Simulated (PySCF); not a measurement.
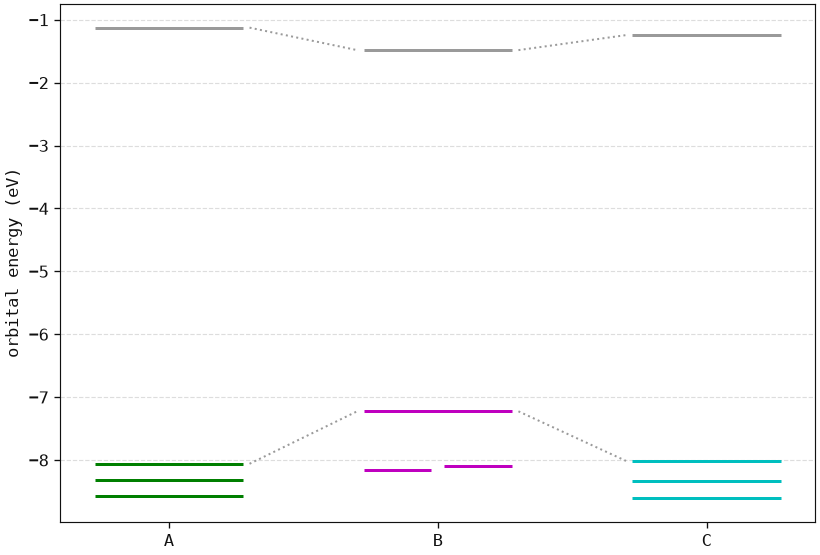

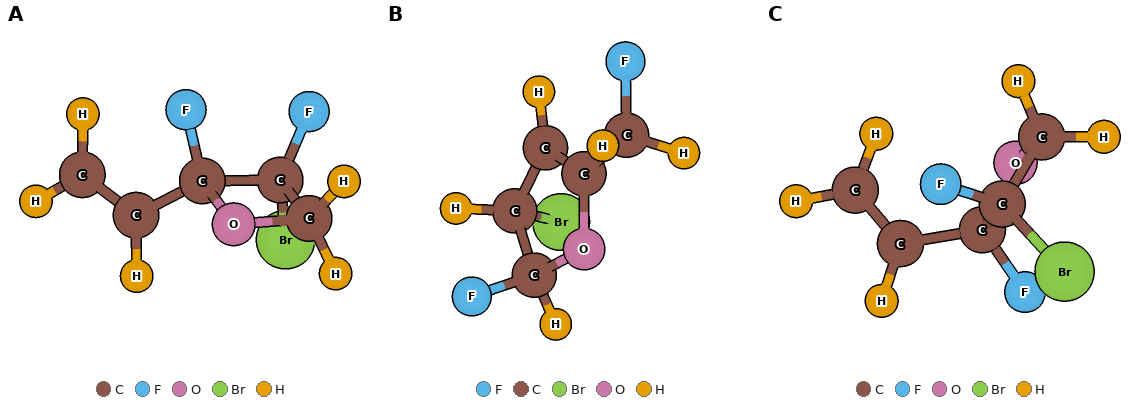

Related molecules: A is C₅H₅BrF₂O, SMILES C=C[C@@]1(F)OC[C@@]1(F)Br; B is C₅H₅BrF₂O, SMILES FCC1=C[C@@H](Br)[C@H](F)O1; C is C₅H₅BrF₂O, SMILES C=C[C@@]1(F)OC[C@]1(F)Br. Frontier orbital energies, B3LYP/def2-SVPD in PySCF 2.14.0, at a GFN2-xTB geometry (no frequency check); drawn are at most three filled levels and, in grey, the LUMO with any level within 0.03 eV of it; dotted lines join the HOMOs and the LUMOs.

What does the change do to the frontier levels?

From A to B the HOMO rises by 0.83 eV and the LUMO falls by 0.36 eV, so the separation goes from 6.93 to 5.74 eV. From A to C the HOMO hardly moves and the LUMO falls by 0.12 eV, so the separation goes from 6.93 to 6.77 eV.

Limits of at least one run: one conformer of a flexible molecule; spin-orbit coupling is left out, and with Br it can shift these levels and split any degenerate set; the tight-binding geometry is rougher than a DFT one and adds to the error.

Cost: 3 timed runs behind this (TDDFT B3LYP/def2-SVPD; inputs of 14 atoms) took 2.1 to 2.2 min of wall time each, on one thread of Arm Neoverse N1. The hosts were shared, so the times are rough.
